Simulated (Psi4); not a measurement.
# Single-point calculation of SF$_{6}$

SF$_{6}$, SMILES FS(F)(F)(F)(F)F, computed with TPSSh/6-311+G**, RKS (Psi4 1.11).

The geometry comes from this level: GFN2-xTB.

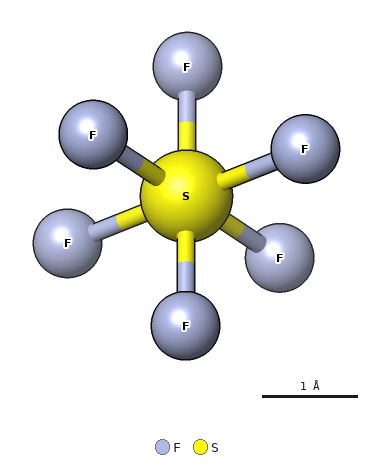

Figure 1. The structure as given in the input (ball-and-stick view, seen at a tilt).

### Input file (calc.dat)
```
memory 1600 MB

molecule {
  0 1
  F     -0.575340    -1.329720     0.656500
  S     -0.000020     0.000060     0.000020
  F      1.183370     0.012840     1.061880
  F     -1.182600    -0.012690    -1.062560
  F      0.574230     1.329720    -0.655870
  F     -0.892920     0.873020     0.984420
  F      0.893280    -0.873220    -0.984390
  units angstrom
  symmetry c1
}

set globals {
  basis     6-311+G**
  reference rks
  scf_type  df
  guess     sapgau
}

e_tot, wfn = energy("tpssh", return_wfn=True)
```

Run as:
```bash
psi4 calc.dat calc.out -n 1
```

### Log
```
Psi4 1.11 release

   => Loading Basis Set <=

    Name: 6-311+G**
    Role: ORBITAL
    Keyword: BASIS

         ---------------------------------------------------------
                                   SCF
                              RKS Reference
                        1 Threads,   1525 MiB Core
         ---------------------------------------------------------

  ==> Geometry <==

    Molecular point group: c1
    Full point group: C1

    Geometry (in Angstrom), charge = 0, multiplicity = 1:

       Center              X                  Y                   Z               Mass
    ------------   -----------------  -----------------  -----------------  -----------------
         F           -0.575338222328    -1.329726634609     0.656498222328    18.998403162730
         S           -0.000018222328     0.000053365391     0.000018222328    31.972071174400
         F            1.183371777672     0.012833365391     1.061878222328    18.998403162730
         F           -1.182598222328    -0.012696634609    -1.062561777672    18.998403162730
         F            0.574231777672     1.329713365391    -0.655871777672    18.998403162730
         F           -0.892918222328     0.873013365391     0.984418222328    18.998403162730
         F            0.893281777672    -0.873226634609    -0.984391777672    18.998403162730

  Running in c1 symmetry.

  Rotational constants: A =      0.08776  B =      0.08771  C =      0.08770 [cm^-1]
  Rotational constants: A =   2631.02764  B =   2629.58703  C =   2629.19273 [MHz]
  Nuclear repulsion =  556.672420683205132

  Charge       = 0
  Multiplicity = 1
  Electrons    = 70
  Nalpha       = 35
  Nbeta        = 35

  ==> Algorithm <==

  SCF Algorithm Type is DF.
  DIIS enabled.
  MOM disabled.
  Fractional occupation disabled.
  Guess Type is SAPGAU.
  Energy threshold   = 1.00e-06
  Density threshold  = 1.00e-06
  Integral threshold = 1.00e-12

  ==> Primary Basis <==

  Basis Set: 6-311+G**
    Blend: 6-311+G**
    Number of shells: 74
    Number of basis functions: 162
    Number of Cartesian functions: 169
    Spherical Harmonics?: true
    Max angular momentum: 2

  ==> DFT Potential <==

   => LibXC <=

    Version 7.1.2

   => Composite Functional: TPSSH <=

    TPSSh Hyb-GGA Exchange-Correlation Functional

    Deriv               =              1
    GGA                 =           TRUE
    Meta                =           TRUE

    Exchange Hybrid     =           TRUE
    MP2 Hybrid          =          FALSE

   => Exchange Functionals <=

    0.9000   Tao, Perdew, Staroverov & Scuseria

   => Exact (HF) Exchange <=

    0.1000               HF

   => Correlation Functionals <=

    1.0000   Tao, Perdew, Staroverov & Scuseria

   => LibXC Density Thresholds  <==

    XC_HYB_MGGA_XC_TPSSH:  1.00E-15

   => Molecular Quadrature <=

    Radial Scheme          =       TREUTLER
    Pruning Scheme         =           NONE
    Nuclear Scheme         =       TREUTLER

    Blocking Scheme        =         OCTREE
    BS radius alpha        =              1
    Pruning alpha          =              1
    Radial Points          =             75
    Spherical Points       =            302
    Total Points           =         152552
    Total Blocks           =           1208
    Max Points             =            256
    Max Functions          =            150
    Weights Tolerance      =       1.00E-15

   => Loading Basis Set <=

    Name: (6-311+G** AUX)
    Role: JKFIT
    Keyword: DF_BASIS_SCF

   => Loading Basis Set <=

    Name: SAP_HELFEM_LARGE
    Role: ORBITAL
    Keyword: SAPGAU_BASIS

  ==> Integral Setup <==

  DFHelper Memory: AOs need 0.152 GiB; user supplied 0.152 GiB.
  SCF_SUBTYPE=INCORE selected. In-core MEM_DF algorithm will be used.
  Using in-core AOs.

  ==> MemDFJK: Density-Fitted J/K Matrices <==

    J tasked:                   Yes
    K tasked:                   Yes
    wK tasked:                   No
    Memory [MiB]:               155
    Algorithm:                 Core
    Schwarz Cutoff:           1E-12
    Mask sparsity (%):       5.4641
    Fitting Condition:        1E-10

   => Auxiliary Basis Set <=

  Basis Set: (6-311+G** AUX)
    Blend: HEAVY-AUG-CC-PVTZ-JKFIT
    Number of shells: 222
    Number of basis functions: 770
    Number of Cartesian functions: 966
    Spherical Harmonics?: true
    Max angular momentum: 4

  Cached 50.0% of DFT collocation blocks in 0.631 [GiB].

  Minimum eigenvalue in the overlap matrix is 2.1190874015E-04.
  Reciprocal condition number of the overlap matrix is 2.4123851601E-05.
    Using symmetric orthogonalization.

  ==> Pre-Iterations <==

   -------------------------------------------------------
    Irrep   Nso     Nmo     Nalpha   Nbeta   Ndocc  Nsocc
   -------------------------------------------------------
     A        162     162      35      35      35       0
   -------------------------------------------------------
    Total     162     162      35      35      35       0
   -------------------------------------------------------

  ==> Iterations <==

                           Total Energy        Delta E     RMS |[F,P]|

   @DF-RKS iter   1:  -996.96982431278275   -9.96970e+02   7.13046e-03 ADIIS/DIIS
   @DF-RKS iter   2:  -997.01538081229194   -4.55565e-02   5.43577e-03 ADIIS/DIIS
   @DF-RKS iter   3:  -997.28012934631727   -2.64749e-01   1.52952e-03 ADIIS/DIIS
   @DF-RKS iter   4:  -997.29413020274899   -1.40009e-02   6.77161e-04 ADIIS/DIIS
   @DF-RKS iter   5:  -997.29725120011562   -3.12100e-03   8.40599e-05 DIIS
   @DF-RKS iter   6:  -997.29729063098080   -3.94309e-05   3.44341e-06 DIIS
   @DF-RKS iter   7:  -997.29729063611842   -5.13762e-09   2.92773e-06 DIIS
   @DF-RKS iter   8:  -997.29729070202757   -6.59091e-08   2.42254e-07 DIIS
  Energy and wave function converged.

  ==> Post-Iterations <==

   Electrons on quadrature grid:
      Ntotal   =   69.9999417197 ; deviation = -5.828e-05

    Orbital Energies [Eh]
    ---------------------

    Doubly Occupied:

       1A    -89.151543     2A    -24.680437     3A    -24.680425
       4A    -24.680366     5A    -24.680357     6A    -24.680276
       7A    -24.680271     8A     -8.261732     9A     -6.212609
      10A     -6.212605    11A     -6.212604    12A     -1.397417
      13A     -1.279518    14A     -1.279377    15A     -1.279231
      16A     -1.231640    17A     -1.231537    18A     -0.819468
      19A     -0.665524    20A     -0.665505    21A     -0.665448
      22A     -0.549929    23A     -0.549865    24A     -0.549794
      25A     -0.525805    26A     -0.525711    27A     -0.466625
      28A     -0.466570    29A     -0.466537    30A     -0.462145
      31A     -0.462040    32A     -0.462029    33A     -0.424844
      34A     -0.424837    35A     -0.424798

    Virtual:

      36A     -0.124529    37A      0.028501    38A      0.034984
      39A      0.035095    40A      0.035121    41A      0.064922
      42A      0.065140    43A      0.065233    44A      0.183340
      45A      0.183351    46A      0.208137    47A      0.208164
      48A      0.208177    49A      0.249973    50A      0.249979
      51A      0.249996    52A      0.258612    53A      0.281671
      54A      0.281712    55A      0.281744    56A      0.283962
      57A      0.283967    58A      0.283976    59A      0.359979
      60A      0.376887    61A      0.376890    62A      0.376895
      63A      0.441456    64A      0.441501    65A      0.472880
      66A      0.472904    67A      0.472917    68A      0.475392
      69A      0.475410    70A      0.475468    71A      0.623792
      72A      0.623828    73A      0.623861    74A      0.882094
      75A      0.882422    76A      0.985561    77A      1.173243
      78A      1.173354    79A      1.173383    80A      1.206494
      81A      1.206620    82A      1.206768    83A      1.238135
      84A      1.238274    85A      1.238416    86A      1.290314
      87A      1.290407    88A      1.358557    89A      1.456175
      90A      1.456208    91A      1.456215    92A      1.520931
      93A      1.521179    94A      1.521297    95A      1.801702
      96A      1.801805    97A      1.802174    98A      1.893560
      99A      1.893645   100A      2.170482   101A      2.170745
     102A      2.170903   103A      2.597414   104A      3.646994
     105A      3.647026   106A      3.647063   107A      3.662179
     108A      3.662217   109A      3.662272   110A      3.691348
     111A      3.691659   112A      3.691679   113A      3.692530
     114A      3.695784   115A      3.695809   116A      3.695813
     117A      3.704999   118A      3.705008   119A      3.705139
     120A      3.768064   121A      3.768154   122A      3.791170
     123A      3.791205   124A      3.791301   125A      3.794911
     126A      3.795027   127A      3.795194   128A      4.080237
     129A      4.229965   130A      4.230491   131A      4.256147
     132A      4.256358   133A      4.256972   134A      6.118171
     135A      6.118209   136A      6.118341   137A      6.164415
     138A      6.164462   139A      6.164556   140A      6.208352
     141A      6.246893   142A      6.246965   143A      6.247004
     144A      6.332260   145A      6.332338   146A      6.386916
     147A      6.386967   148A      6.387038   149A      6.489827
     150A      6.489951   151A      6.489995   152A      7.919876
     153A     17.259452   154A     17.259768   155A     17.260017
     156A     66.922991   157A     66.923025   158A     67.025056
     159A     67.025068   160A     67.025150   161A     67.151473
     162A    189.279481

    Final Occupation by Irrep:
              A
    DOCC [    35 ]
    NA   [    35 ]
    NB   [    35 ]

  @DF-RKS Final Energy:  -997.29729070202757

   => Energetics <=

    Nuclear Repulsion Energy =            556.6724206832051323
    One-Electron Energy =               -2490.4659756922301312
    Two-Electron Energy =                1016.6223942126783868
    DFT Exchange-Correlation Energy =     -80.1261299056808696
    Empirical Dispersion Energy =           0.0000000000000000
    VV10 Nonlocal Energy =                  0.0000000000000000
    Total Energy =                       -997.2972907020275670

Computation Completed

Properties will be evaluated at   0.000000,   0.000000,   0.000000 [a0]

Properties computed using the SCF density matrix

 Multipole Moments:

 ------------------------------------------------------------------------------------
     Multipole            Electronic (a.u.)      Nuclear  (a.u.)        Total (a.u.)
 ------------------------------------------------------------------------------------

 L = 1.  Multiply by 2.5417464519 to convert [e a0] to [Debye]
 Dipole X            :         -0.0001307           -0.0000294           -0.0001601
 Dipole Y            :          0.0010266            0.0000861            0.0011128
 Dipole Z            :         -0.0000461            0.0000294           -0.0000167
 Magnitude           :                                                    0.0011244

 ------------------------------------------------------------------------------------

	total time  =         20 seconds =       0.33 minutes

    Psi4 run time: 0:00:20.67
```

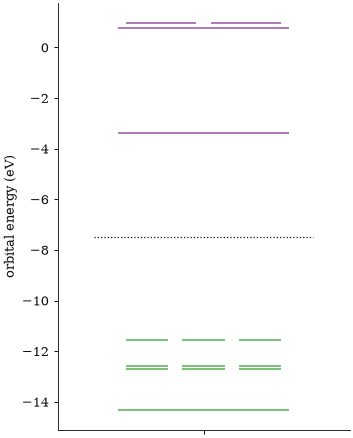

Figure 2. Orbital energies near the frontier; the dotted line parts filled from empty levels, and levels within 0.02 eV of each other stand side by side. Highest filled −11.56 eV, lowest empty −3.39 eV, 8.17 eV apart.

### Results in brief

```csv
quantity,value
outcome,converged
total energy,−997.297291 hartree
basis functions,162
HOMO,−11.56 eV
LUMO,−3.39 eV
dipole moment,0.00 D
hardware,"1 thread of Intel Xeon @ 2.50GHz (Skylake/Cascade Lake), 16 GiB of memory available, shared host"
wall time,22 s
peak memory,1 GiB
```
